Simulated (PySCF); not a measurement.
# Run report: C$_{4}$H$_{10}$N$_{3}$PSi, single-point calculation

- system: C$_{4}$H$_{10}$N$_{3}$PSi
- method: B3LYP/pcSseg-1 single-point energy, IEF-PCM cyclohexane (PySCF 2.14.0)

The geometry comes from this level: GFN2-xTB.

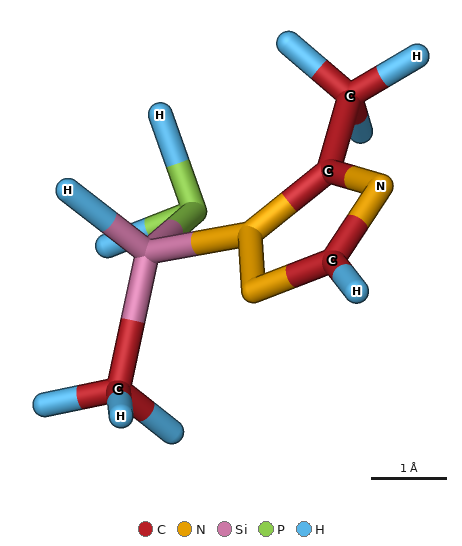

The structure (stick view, seen at a tilt).

### The input
```
{"job": {"kind": "sp", "xc": "B3LYP", "basis": "pcSseg-1", "solvent": "cyclohexane", "pop": false}, "charge": 0, "multiplicity": 1}
C      1.440444     1.882711     0.536511
C      1.620281     0.464778     0.159561
N      2.764385    -0.111832    -0.114834
C      2.421144    -1.389954    -0.388479
N      1.142155    -1.624772    -0.296590
N      0.604505    -0.431053     0.054359
Si    -1.136056    -0.402101     0.335863
C     -1.895187    -1.618182    -0.903008
P     -1.876143     1.672497    -0.116761
H      0.996320     1.959731     1.528492
H      0.783030     2.385023    -0.174565
H      2.411182     2.369924     0.536791
H      3.135542    -2.141261    -0.656561
H     -1.300976    -0.834416     1.733253
H     -1.917107    -1.190350    -1.902707
H     -2.913418    -1.875369    -0.628712
H     -1.307708    -2.529343    -0.942783
H     -1.810613     2.138884     1.185666
H     -3.205112     1.313789     0.013396
```

The first line tells a small driver script what to run in PySCF; the rest is the geometry in Å.

Command:
```bash
OMP_NUM_THREADS=1 python <driver script> task.json out
```

### Output
```
coarse grid: 16984 points
cycle   1  E = -953.4245870543  dE =  1.309e+00  |g| = 5.686e-01  |ddm| = 4.061e+00
cycle   2  E = -953.3564671188  dE =  6.812e-02  |g| = 7.965e-01  |ddm| = 1.181e+00
cycle   3  E = -953.4977672864  dE = -1.413e-01  |g| = 1.555e-01  |ddm| = 7.030e-01
cycle   4  E = -953.5024023596  dE = -4.635e-03  |g| = 5.300e-02  |ddm| = 1.437e-01
cycle   5  E = -953.5029694405  dE = -5.671e-04  |g| = 1.754e-02  |ddm| = 4.884e-02
cycle   6  E = -953.5030292024  dE = -5.976e-05  |g| = 6.841e-03  |ddm| = 1.774e-02
cycle   7  E = -953.5030391378  dE = -9.935e-06  |g| = 1.992e-03  |ddm| = 6.433e-03
final grid: 155384 points
cycle   8  E = -953.5625412139  dE = -3.392e-05  |g| = 6.990e-03  |ddm| = 2.549e-02
cycle   9  E = -953.5625310711  dE =  1.014e-05  |g| = 9.701e-03  |ddm| = 1.358e-02
cycle  10  E = -953.5625523325  dE = -2.126e-05  |g| = 1.542e-03  |ddm| = 8.013e-03
cycle  11  E = -953.5625528207  dE = -4.882e-07  |g| = 3.685e-04  |ddm| = 1.391e-03
cycle  12  E = -953.5625528466  dE = -2.592e-08  |g| = 1.617e-04  |ddm| = 3.845e-04
cycle  13  E = -953.5625528519  dE = -5.288e-09  |g| = 4.633e-05  |ddm| = 1.289e-04
cycle  14  E = -953.5625528523  dE = -4.195e-10  |g| = 1.544e-05  |ddm| = 4.752e-05
```

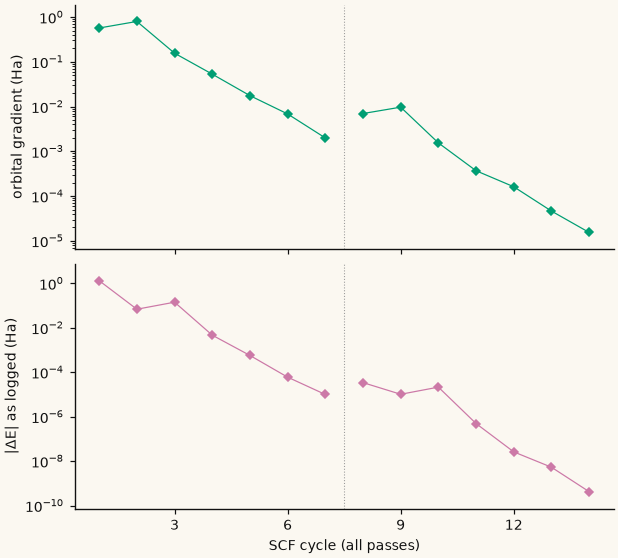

Convergence of the self-consistent field: orbital gradient and size of the energy change against the SCF cycle. The dotted line marks the change from a coarse to the final integration grid. The first 7 cycles use a coarse grid, the final grid takes over at cycle 8, and the field converges after 14 cycles in all.

```
converged SCF energy = -953.5625528523
```

### Key numbers

| quantity | value |
| --- | --- |
| outcome | converged |
| total energy | −953.562553 hartree |
| HOMO | −7.25 eV |
| LUMO | −0.24 eV |
| dipole moment | 3.63 D |
| hardware | 1 CPU thread, shared host |
| wall time | 33 s |
| peak memory | 0.82 GiB |

Hardware: one thread of Arm Neoverse N1. The machine was shared with other jobs.
